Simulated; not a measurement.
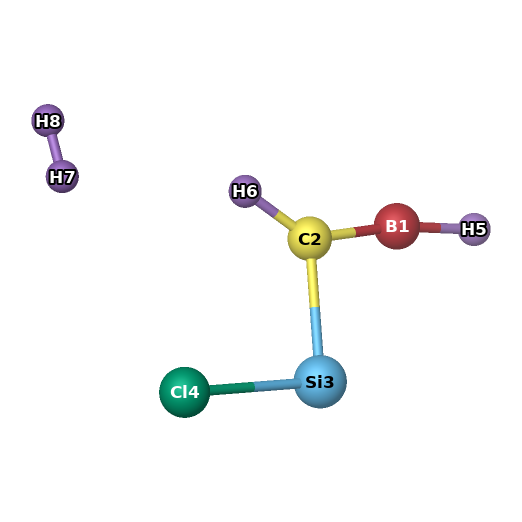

Computed geometry: PBE0-D4/def2-TZVP optimisation. No frequency run is at hand to confirm it as a minimum.

What are the angles C2–B1–H5, B1–C2–Si3, B1–C2–H6, Si3–C2–H6, C2–Si3–Cl4?

| angle | degrees |
| --- | --- |
| C2–B1–H5 | 171.2 |
| B1–C2–Si3 | 101.1 |
| B1–C2–H6 | 138.3 |
| Si3–C2–H6 | 120.6 |
| C2–Si3–Cl4 | 98.2 |

Run time: the PBE0-D4/def2-TZVP run behind this (8 atoms in its input) took 61 s on 2 threads of Arm Neoverse V1. The host was shared, so the time is rough. The program was a development build.
